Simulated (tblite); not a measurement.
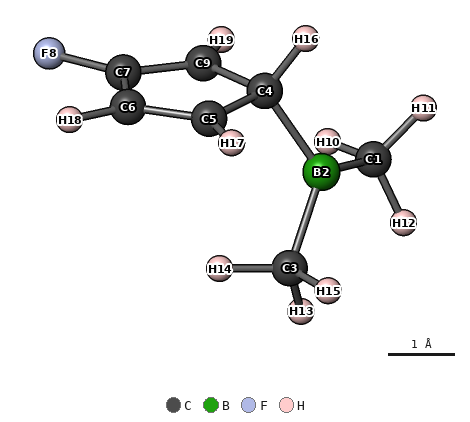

The input geometry (ball-and-stick view, seen at an oblique angle; atoms are numbered from 1 in the order of the input). Bond lengths as drawn: B–C 1.57 to 1.61 Å, C–C 1.31 to 1.51 Å, C–F 1.36 Å and C–H 1.08 to 1.13 Å.

## Run report: C7H10BF, geometry relaxation

The run: geometry relaxation of C7H10BF. Method and program: GFN2-xTB geometry optimisation, gas phase (tblite 0.8.0).

## The input
```
{"job": {"xc": "GFN2-xTB", "basis": "xTB", "kind": "relax"}, "charge": 0, "multiplicity": 1}
C     -1.964100     0.844400    -0.978900
B     -1.077500    -0.239100    -0.265800
C     -1.384100    -0.636800     1.268800
C      0.431200    -0.386300    -0.784900
C      1.189100    -1.304700     0.137700
C      2.178200    -0.607500     0.639200
C      2.152800     0.776800     0.119800
F      3.030600     1.770900     0.440600
C      1.131700     0.909500    -0.710900
H     -1.467100     1.808100    -0.887300
H     -2.101800     0.556500    -2.042700
H     -2.952600     0.958000    -0.448800
H     -2.120900     0.102000     1.652800
H     -0.476500    -0.551000     1.881000
H     -1.806300    -1.664300     1.308600
H      0.476500    -0.861100    -1.766800
H      0.968500    -2.347100     0.338000
H      2.941200    -0.944400     1.342500
H      0.841200     1.825300    -1.250200
```

The first line tells a small driver script what to run in tblite; the rest is the geometry in Å.

Hardware: 1 CPU thread, shared host.

Launch command:
```bash
OMP_NUM_THREADS=1 python <driver script> task.json out
```

## Output
```
step      E/eV     max force
  0    -707.02508    3.086
  1    -707.23190    2.051
  2    -707.34676    0.839
  3    -707.41773    0.426
  4    -707.44423    0.382
  5    -707.46437    0.399
  6    -707.48204    0.464
  7    -707.49806    0.290
  8    -707.51057    0.267
  9    -707.51994    0.202
 10    -707.52835    0.212
 11    -707.53562    0.220
 12    -707.54194    0.225
 13    -707.54706    0.147
 14    -707.55099    0.134
 15    -707.55431    0.146
 16    -707.55748    0.164
 17    -707.56034    0.138
 18    -707.56240    0.108
 19    -707.56354    0.081
 20    -707.56420    0.071
 21    -707.56479    0.056
 22    -707.56538    0.062
 23    -707.56595    0.058
 24    -707.56648    0.062
 25    -707.56707    0.063
 26    -707.56775    0.072
 27    -707.56842    0.081
 28    -707.56897    0.070
 29    -707.56950    0.065
 30    -707.57020    0.095
 31    -707.57119    0.100
 32    -707.57229    0.094
 33    -707.57322    0.074
 34    -707.57399    0.072
 35    -707.57491    0.110
 36    -707.57618    0.132
 37    -707.57754    0.109
 38    -707.57864    0.067
 39    -707.57958    0.062
 40    -707.58067    0.080
 41    -707.58189    0.092
 42    -707.58289    0.075
 43    -707.58350    0.050
 44    -707.58388    0.042
 45    -707.58427    0.052
 46    -707.58469    0.049
 47    -707.58508    0.040
 48    -707.58542    0.044
 49    -707.58576    0.058
 50    -707.58615    0.047
 51    -707.58663    0.039
 52    -707.58700    0.035
 53    -707.58722    0.039
 54    -707.58754    0.042
 55    -707.58787    0.050
 56    -707.58825    0.050
 57    -707.58861    0.042
 58    -707.58891    0.037
 59    -707.58911    0.031
 60    -707.58928    0.036
 61    -707.58949    0.039
 62    -707.58977    0.043
 63    -707.59007    0.040
 64    -707.59036    0.044
 65    -707.59069    0.050
 66    -707.59113    0.057
 67    -707.59160    0.079
 68    -707.59211    0.070
 69    -707.59263    0.059
 70    -707.59313    0.054
 71    -707.59351    0.053
 72    -707.59443    0.075
 73    -707.59528    0.068
 74    -707.59605    0.061
 75    -707.59669    0.054
 76    -707.59715    0.044
 77    -707.59746    0.058
 78    -707.59779    0.039
 79    -707.59815    0.059
 80    -707.59865    0.067
 81    -707.59923    0.066
 82    -707.59986    0.057
 83    -707.60040    0.051
 84    -707.60100    0.082
 85    -707.60141    0.077
 86    -707.60199    0.052
 87    -707.60256    0.041
 88    -707.60292    0.035
 89    -707.60331    0.034
 90    -707.60349    0.027
 91    -707.60357    0.016
 92    -707.60361    0.014
 93    -707.60364    0.011
 94    -707.60366    0.012
 95    -707.60369    0.014
 96    -707.60373    0.014
 97    -707.60380    0.018
 98    -707.60389    0.022
 99    -707.60401    0.027
100    -707.60411    0.025
101    -707.60419    0.017
102    -707.60425    0.013
103    -707.60429    0.014
104    -707.60433    0.014
105    -707.60437    0.013
106    -707.60440    0.016
107    -707.60443    0.017
108    -707.60445    0.014
109    -707.60447    0.015
110    -707.60449    0.012
111    -707.60451    0.013
112    -707.60453    0.011
113    -707.60456    0.012
114    -707.60459    0.015
115    -707.60462    0.011
116    -707.60465    0.010
117    -707.60467    0.011
118    -707.60469    0.008
119    -707.60471    0.009
120    -707.60473    0.009
121    -707.60475    0.008
122    -707.60476    0.007
123    -707.60477    0.009
124    -707.60478    0.009
125    -707.60479    0.009
126    -707.60480    0.008
127    -707.60481    0.005
128    -707.60481    0.008
129    -707.60482    0.006
130    -707.60482    0.005
131    -707.60483    0.004
132    -707.60483    0.004
133    -707.60483    0.005
134    -707.60483    0.004
135    -707.60484    0.004
136    -707.60484    0.004
137    -707.60484    0.006
138    -707.60485    0.007
139    -707.60486    0.006
140    -707.60487    0.005
141    -707.60487    0.008
142    -707.60488    0.011
143    -707.60490    0.014
144    -707.60492    0.013
145    -707.60494    0.012
146    -707.60496    0.013
147    -707.60497    0.012
148    -707.60500    0.013
149    -707.60502    0.013
150    -707.60505    0.013
151    -707.60507    0.012
152    -707.60508    0.008
153    -707.60509    0.009
154    -707.60510    0.008
155    -707.60511    0.006
156    -707.60511    0.004
157    -707.60511    0.004
158    -707.60512    0.005
159    -707.60512    0.005
160    -707.60512    0.005
161    -707.60512    0.003
```

## Trajectory as extended XYZ (Å, eV, eV/Å), 12 frames, from step=0 to step=161
```
19
Properties=species:S:1:pos:R:3:forces:R:3 step=0 energy=-707.02508
C    -1.9641    0.8444   -0.9789   -1.1470  -0.6980   0.2040
B    -1.0775   -0.2391   -0.2658    0.4740   0.9790   1.1450
C    -1.3841   -0.6368    1.2688   -0.4590   0.3480  -0.8120
C     0.4312   -0.3863   -0.7849   -0.9550  -1.7160   0.0120
C     1.1891   -1.3047    0.1377   -0.5960  -0.1230  -0.9210
C     2.1782   -0.6075    0.6392    2.3640   1.5230   1.2700
C     2.1528    0.7768    0.1198    0.7130  -0.6410   0.8500
F     3.0306    1.7709    0.4406   -0.3540  -0.7480   0.0240
C     1.1317    0.9095   -0.7109   -0.4860   0.9220  -0.9520
H    -1.4671    1.8081   -0.8873   -0.0860  -0.1080  -0.3320
H    -2.1018    0.5565   -2.0427   -0.1410   0.6730   0.6340
H    -2.9526    0.9580   -0.4488    0.7800  -0.0920  -0.9130
H    -2.1209    0.1020    1.6528    0.3040  -0.8240   0.0100
H    -0.4765   -0.5510    1.8810   -0.4370  -0.3490  -0.1890
H    -1.8063   -1.6643    1.3086    0.3130   0.7670   0.3490
H     0.4765   -0.8611   -1.7668   -0.1340   0.3170  -0.2760
H     0.9685   -2.3471    0.3380   -0.0730   0.4170  -0.2260
H     2.9412   -0.9444    1.3425   -0.2820   0.1800  -0.2290
H     0.8412    1.8253   -1.2502    0.2020  -0.8270   0.3530
19
Properties=species:S:1:pos:R:3:forces:R:3 step=14 energy=-707.55099
C    -1.9937    0.8428   -0.9910   -0.0600   0.0350   0.0190
B    -1.0239   -0.0889   -0.1700    0.0010   0.0480   0.0680
C    -1.3919   -0.5741    1.2791   -0.0210   0.0280   0.0580
C     0.4274   -0.4434   -0.7662    0.0080   0.0230  -0.0450
C     1.2652   -1.3145    0.1000    0.0070   0.0530   0.0080
C     2.2544   -0.5936    0.6587   -0.0210  -0.0050   0.0380
C     2.1744    0.7430    0.1364   -0.0010  -0.0580   0.0860
F     3.0351    1.7133    0.5010   -0.0460  -0.0280  -0.0760
C     1.1559    0.8601   -0.7300    0.0600   0.0900   0.0700
H    -1.5803    1.8511   -0.9710    0.0160   0.0380  -0.0180
H    -2.1166    0.5953   -2.0440    0.1020  -0.0770   0.0390
H    -2.9865    0.9215   -0.5552   -0.0400  -0.0750   0.0040
H    -2.1615    0.0216    1.7616   -0.0980   0.0360  -0.0400
H    -0.5312   -0.5915    1.9429    0.0720  -0.0380  -0.0100
H    -1.7679   -1.5979    1.2475    0.0260   0.0150  -0.0340
H     0.3289   -0.8107   -1.7861   -0.0030  -0.1090  -0.0440
H     1.0463   -2.3508    0.2817   -0.0050   0.0170  -0.0240
H     2.9888   -0.9033    1.3792    0.0130  -0.0690  -0.0500
H     0.8672    1.7295   -1.2821   -0.0100   0.0780  -0.0490
19
Properties=species:S:1:pos:R:3:forces:R:3 step=29 energy=-707.56950
C    -1.9929    0.8380   -0.9883   -0.0280  -0.0050  -0.0010
B    -1.0072   -0.0419   -0.1334    0.0020  -0.0390  -0.0320
C    -1.3895   -0.5487    1.3030   -0.0020   0.0270  -0.0070
C     0.4241   -0.4218   -0.7633    0.0210  -0.0110   0.0130
C     1.2562   -1.3072    0.0908    0.0100  -0.0030   0.0040
C     2.2604   -0.6084    0.6509   -0.0170   0.0280  -0.0150
C     2.1858    0.7339    0.1405   -0.0050   0.0110   0.0260
F     3.0467    1.7058    0.4962    0.0400  -0.0400   0.0020
C     1.1663    0.8736   -0.7228    0.0130   0.0110   0.0180
H    -1.6516    1.8732   -0.9860    0.0120  -0.0050   0.0070
H    -2.0386    0.5408   -2.0343   -0.0010   0.0110   0.0000
H    -3.0060    0.8508   -0.5950   -0.0340  -0.0280  -0.0200
H    -2.1851    0.0245    1.7721   -0.0240   0.0040   0.0050
H    -0.5431   -0.5815    1.9854    0.0140  -0.0020  -0.0130
H    -1.7497   -1.5762    1.2198    0.0100   0.0230   0.0210
H     0.3042   -0.8085   -1.7763   -0.0130   0.0200   0.0200
H     1.0183   -2.3421    0.2527    0.0300  -0.0130   0.0150
H     3.0051   -0.9482    1.3489   -0.0380   0.0030  -0.0530
H     0.8867    1.7531   -1.2681    0.0110   0.0070   0.0120
19
Properties=species:S:1:pos:R:3:forces:R:3 step=43 energy=-707.58350
C    -2.0420    0.7701   -1.0285    0.0210  -0.0040   0.0090
B    -1.0361   -0.0394   -0.1295    0.0200   0.0190   0.0190
C    -1.4006   -0.4948    1.3278    0.0000   0.0020   0.0040
C     0.4172   -0.3686   -0.7311   -0.0030   0.0120  -0.0170
C     1.2471   -1.2986    0.0783   -0.0270  -0.0060  -0.0190
C     2.2903   -0.6462    0.6198   -0.0250  -0.0170  -0.0190
C     2.2398    0.7119    0.1500    0.0140  -0.0110   0.0060
F     3.1639    1.6310    0.4850   -0.0070   0.0140   0.0140
C     1.1903    0.9103   -0.6640    0.0060  -0.0030   0.0300
H    -1.7913    1.8283   -0.9381   -0.0380   0.0030  -0.0170
H    -1.9688    0.5284   -2.0868   -0.0240   0.0310   0.0020
H    -3.0827    0.6735   -0.7272    0.0270  -0.0160   0.0020
H    -2.2091    0.0742    1.7811   -0.0020   0.0060  -0.0150
H    -0.5467   -0.4794    2.0020   -0.0050   0.0070  -0.0060
H    -1.7343   -1.5334    1.2905    0.0020   0.0060   0.0150
H     0.3030   -0.7082   -1.7615    0.0290  -0.0390  -0.0120
H     0.9862   -2.3312    0.2180    0.0210  -0.0100   0.0140
H     3.0477   -1.0346    1.2764   -0.0100   0.0250  -0.0280
H     0.9163    1.8158   -1.1698    0.0030  -0.0180   0.0180
19
Properties=species:S:1:pos:R:3:forces:R:3 step=58 energy=-707.58891
C    -2.0635    0.7484   -1.0425   -0.0010   0.0040  -0.0050
B    -1.0311   -0.0257   -0.1406   -0.0140  -0.0060   0.0220
C    -1.3985   -0.4459    1.3264    0.0120   0.0020   0.0270
C     0.4225   -0.3647   -0.7283    0.0180   0.0010   0.0000
C     1.2503   -1.3121    0.0642    0.0170  -0.0020   0.0110
C     2.3068   -0.6773    0.6013   -0.0020   0.0050  -0.0080
C     2.2576    0.6918    0.1650   -0.0180  -0.0080   0.0060
F     3.1853    1.6022    0.5164   -0.0320  -0.0170  -0.0050
C     1.1984    0.9111   -0.6313    0.0120   0.0080   0.0010
H    -1.9172    1.8212   -0.9056    0.0060  -0.0200   0.0150
H    -1.9543    0.5595   -2.1082   -0.0090   0.0050   0.0050
H    -3.0966    0.5493   -0.7634    0.0210  -0.0010  -0.0290
H    -2.2181    0.1262    1.7553    0.0000  -0.0010  -0.0060
H    -0.5495   -0.3936    2.0040    0.0170   0.0070   0.0140
H    -1.7140   -1.4906    1.3258    0.0000   0.0110  -0.0020
H     0.3280   -0.6922   -1.7650    0.0000  -0.0070  -0.0130
H     0.9905   -2.3463    0.1944   -0.0020  -0.0040  -0.0170
H     3.0785   -1.0811    1.2313   -0.0350   0.0060  -0.0050
H     0.9153    1.8289   -1.1067    0.0080   0.0170  -0.0100
19
Properties=species:S:1:pos:R:3:forces:R:3 step=73 energy=-707.59528
C    -2.0630    0.7152   -1.0492    0.0000   0.0000   0.0170
B    -1.0077   -0.0290   -0.1494    0.0110  -0.0020  -0.0620
C    -1.3570   -0.3719    1.3446    0.0290   0.0120  -0.0430
C     0.4304   -0.3846   -0.7718   -0.0110   0.0090   0.0080
C     1.2519   -1.3431    0.0096   -0.0350  -0.0340  -0.0470
C     2.2791   -0.7065    0.5973    0.0170  -0.0200   0.0580
C     2.2195    0.6730    0.2047    0.0210  -0.0170  -0.0500
F     3.1221    1.5869    0.6056   -0.0160  -0.0050   0.0160
C     1.1887    0.8973   -0.6274   -0.0360   0.0220   0.0090
H    -2.0284    1.7764   -0.7991   -0.0210   0.0180  -0.0170
H    -1.9027    0.6376   -2.1224    0.0150  -0.0080   0.0400
H    -3.0797    0.3941   -0.8316   -0.0130   0.0110  -0.0340
H    -2.1864    0.2139    1.7360    0.0160  -0.0240   0.0050
H    -0.5105   -0.2598    2.0179    0.0250  -0.0180  -0.0070
H    -1.6549   -1.4200    1.4046    0.0110   0.0160   0.0250
H     0.3298   -0.6904   -1.8152   -0.0160   0.0280   0.0420
H     1.0090   -2.3872    0.0868    0.0060   0.0190   0.0210
H     3.0335   -1.1189    1.2396    0.0230  -0.0090   0.0320
H     0.9167    1.8261   -1.0880   -0.0260   0.0020  -0.0140
19
Properties=species:S:1:pos:R:3:forces:R:3 step=87 energy=-707.60256
C    -2.0697    0.6964   -1.0651    0.0060   0.0190  -0.0050
B    -0.9957   -0.0192   -0.1634    0.0200   0.0070   0.0100
C    -1.2798   -0.2989    1.3572    0.0190   0.0030   0.0020
C     0.4248   -0.4003   -0.8106   -0.0190  -0.0110   0.0130
C     1.2358   -1.3753   -0.0422   -0.0220  -0.0060   0.0070
C     2.2344   -0.7450    0.6031    0.0000   0.0020   0.0010
C     2.1708    0.6435    0.2475    0.0190   0.0110  -0.0240
F     3.0446    1.5561    0.7093    0.0060   0.0070   0.0140
C     1.1636    0.8838   -0.6106   -0.0370   0.0060  -0.0010
H    -2.1997    1.7268   -0.7327    0.0120  -0.0020   0.0120
H    -1.8187    0.7287   -2.1215   -0.0130   0.0050  -0.0350
H    -3.0523    0.2382   -0.9690    0.0030  -0.0300   0.0110
H    -2.0997    0.2935    1.7580    0.0040  -0.0400   0.0050
H    -0.4037   -0.1329    1.9810    0.0200   0.0090  -0.0140
H    -1.5421   -1.3483    1.4985   -0.0260   0.0230  -0.0130
H     0.3130   -0.6695   -1.8607    0.0120  -0.0090   0.0190
H     1.0024   -2.4229    0.0078   -0.0130   0.0090  -0.0110
H     2.9727   -1.1665    1.2592   -0.0030  -0.0050   0.0120
H     0.8895    1.8210   -1.0533    0.0110   0.0020  -0.0010
19
Properties=species:S:1:pos:R:3:forces:R:3 step=102 energy=-707.60425
C    -2.0729    0.6994   -1.0666   -0.0030   0.0000   0.0060
B    -0.9873   -0.0083   -0.1715   -0.0030  -0.0060   0.0030
C    -1.2518   -0.2906    1.3520   -0.0060   0.0010  -0.0020
C     0.4256   -0.4040   -0.8218    0.0010   0.0110  -0.0050
C     1.2248   -1.3776   -0.0420   -0.0050   0.0060   0.0020
C     2.2140   -0.7456    0.6172    0.0050  -0.0030  -0.0090
C     2.1588    0.6413    0.2544   -0.0050   0.0020   0.0000
F     3.0267    1.5537    0.7286   -0.0070   0.0010   0.0000
C     1.1613    0.8807   -0.6166    0.0090   0.0030  -0.0040
H    -2.2321    1.7190   -0.7148    0.0020  -0.0030   0.0000
H    -1.8264    0.7555   -2.1240    0.0040  -0.0010   0.0080
H    -3.0411    0.2085   -0.9774    0.0080  -0.0070   0.0040
H    -2.0642    0.2985    1.7707    0.0020  -0.0020   0.0070
H    -0.3641   -0.1337    1.9619   -0.0050   0.0020  -0.0080
H    -1.5199   -1.3393    1.4872   -0.0070   0.0060  -0.0010
H     0.3162   -0.6781   -1.8698    0.0040   0.0020  -0.0050
H     0.9852   -2.4238    0.0033    0.0060  -0.0010   0.0090
H     2.9406   -1.1635    1.2887   -0.0040  -0.0120   0.0010
H     0.8969    1.8169   -1.0669    0.0040   0.0010  -0.0040
19
Properties=species:S:1:pos:R:3:forces:R:3 step=117 energy=-707.60467
C    -2.0825    0.6873   -1.0678   -0.0050   0.0020   0.0000
B    -0.9860   -0.0026   -0.1732   -0.0010   0.0000  -0.0010
C    -1.2457   -0.2770    1.3523    0.0000   0.0000   0.0050
C     0.4280   -0.3927   -0.8253    0.0020   0.0030  -0.0020
C     1.2187   -1.3748   -0.0470    0.0010   0.0020  -0.0010
C     2.2116   -0.7530    0.6161   -0.0060   0.0010   0.0010
C     2.1658    0.6363    0.2596    0.0020  -0.0020  -0.0070
F     3.0364    1.5430    0.7399    0.0000  -0.0080   0.0000
C     1.1729    0.8855   -0.6137   -0.0010   0.0010  -0.0010
H    -2.2829    1.6938   -0.6998   -0.0020  -0.0080  -0.0070
H    -1.8269    0.7690   -2.1214    0.0010   0.0020   0.0080
H    -3.0323    0.1581   -0.9978    0.0080   0.0040   0.0010
H    -2.0533    0.3172    1.7729   -0.0050   0.0060   0.0010
H    -0.3549   -0.1208    1.9571    0.0060   0.0010   0.0030
H    -1.5188   -1.3231    1.4948   -0.0040  -0.0040  -0.0050
H     0.3201   -0.6606   -1.8752    0.0000  -0.0020   0.0010
H     0.9698   -2.4189   -0.0025    0.0070  -0.0020   0.0000
H     2.9322   -1.1821    1.2872   -0.0020   0.0050   0.0010
H     0.9180    1.8248   -1.0635   -0.0020   0.0000   0.0040
19
Properties=species:S:1:pos:R:3:forces:R:3 step=131 energy=-707.60483
C    -2.0883    0.6773   -1.0702    0.0010  -0.0020   0.0000
B    -0.9829    0.0057   -0.1727    0.0000   0.0000  -0.0010
C    -1.2362   -0.2568    1.3562    0.0010   0.0000  -0.0010
C     0.4286   -0.3873   -0.8292   -0.0020  -0.0030   0.0020
C     1.2146   -1.3771   -0.0564    0.0010  -0.0020   0.0010
C     2.2072   -0.7626    0.6139    0.0010   0.0010   0.0000
C     2.1673    0.6287    0.2657   -0.0010   0.0010  -0.0010
F     3.0402    1.5282    0.7548    0.0010   0.0010  -0.0010
C     1.1770    0.8871   -0.6080   -0.0020   0.0000  -0.0030
H    -2.3395    1.6662   -0.6876    0.0000   0.0010   0.0000
H    -1.8190    0.7887   -2.1174    0.0020   0.0030   0.0000
H    -3.0151    0.1060   -1.0276   -0.0010  -0.0010  -0.0010
H    -2.0409    0.3423    1.7759    0.0010   0.0000  -0.0010
H    -0.3428   -0.0989    1.9568    0.0000  -0.0030   0.0020
H    -1.5120   -1.3015    1.5051   -0.0020   0.0010   0.0020
H     0.3185   -0.6485   -1.8805    0.0010   0.0010   0.0010
H     0.9647   -2.4212   -0.0205   -0.0010  -0.0010   0.0010
H     2.9243   -1.1972    1.2851    0.0000   0.0000  -0.0010
H     0.9247    1.8303   -1.0508    0.0000   0.0030   0.0000
19
Properties=species:S:1:pos:R:3:forces:R:3 step=146 energy=-707.60496
C    -2.0866    0.6754   -1.0698    0.0040   0.0010  -0.0010
B    -0.9810    0.0065   -0.1707    0.0020  -0.0030   0.0040
C    -1.2328   -0.2518    1.3595    0.0000   0.0000   0.0010
C     0.4279   -0.3894   -0.8307    0.0000   0.0020   0.0020
C     1.2147   -1.3783   -0.0579   -0.0070  -0.0020  -0.0010
C     2.2066   -0.7628    0.6130   -0.0040  -0.0010  -0.0030
C     2.1654    0.6281    0.2637    0.0000   0.0020   0.0080
F     3.0380    1.5283    0.7516    0.0030   0.0040   0.0030
C     1.1741    0.8862   -0.6091    0.0060   0.0000   0.0020
H    -2.3679    1.6494   -0.6712   -0.0070   0.0020   0.0010
H    -1.8020    0.8145   -2.1095    0.0010   0.0040  -0.0080
H    -2.9994    0.0806   -1.0572   -0.0030   0.0000   0.0040
H    -2.0205    0.3670    1.7831    0.0010  -0.0010  -0.0030
H    -0.3337   -0.1179    1.9575   -0.0010  -0.0020  -0.0030
H    -1.5360   -1.2890    1.5082    0.0010   0.0030  -0.0030
H     0.3172   -0.6500   -1.8820   -0.0040  -0.0010   0.0050
H     0.9625   -2.4219   -0.0225    0.0100  -0.0040   0.0070
H     2.9228   -1.1959    1.2865   -0.0030   0.0010  -0.0100
H     0.9208    1.8302   -1.0498    0.0010  -0.0040  -0.0040
19
Properties=species:S:1:pos:R:3:forces:R:3 step=161 energy=-707.60512
C    -2.0846    0.6769   -1.0692   -0.0010   0.0020  -0.0010
B    -0.9786    0.0101   -0.1682    0.0010  -0.0010  -0.0010
C    -1.2302   -0.2459    1.3622    0.0000   0.0000  -0.0010
C     0.4269   -0.3936   -0.8304    0.0010   0.0000   0.0000
C     1.2158   -1.3805   -0.0576   -0.0010   0.0000   0.0020
C     2.2068   -0.7623    0.6122    0.0000   0.0000   0.0000
C     2.1625    0.6284    0.2633    0.0010   0.0000  -0.0020
F     3.0332    1.5309    0.7507    0.0000   0.0000   0.0010
C     1.1714    0.8833   -0.6110    0.0000   0.0000   0.0000
H    -2.4047    1.6313   -0.6527   -0.0010  -0.0030   0.0000
H    -1.7854    0.8493   -2.1000    0.0010   0.0010   0.0000
H    -2.9786    0.0537   -1.0898    0.0020   0.0020   0.0010
H    -1.9963    0.3953    1.7916    0.0000  -0.0010   0.0000
H    -0.3251   -0.1442    1.9572    0.0000   0.0010   0.0000
H    -1.5671   -1.2734    1.5062    0.0010  -0.0010   0.0000
H     0.3121   -0.6562   -1.8807    0.0000   0.0000   0.0010
H     0.9689   -2.4253   -0.0201   -0.0010   0.0000   0.0000
H     2.9254   -1.1943    1.2835    0.0000  -0.0010   0.0000
H     0.9178    1.8258   -1.0545   -0.0020   0.0000  -0.0010
```

## Key numbers

```json
{"quantity": "outcome", "value": "converged"}
{"quantity": "total energy", "value": "−707.6051 eV"}
{"quantity": "wall time", "value": "1.1 s"}
{"quantity": "peak memory", "value": "0.19 GiB"}
```

Hardware used: one thread of Arm Neoverse V1. The machine was shared with other jobs.
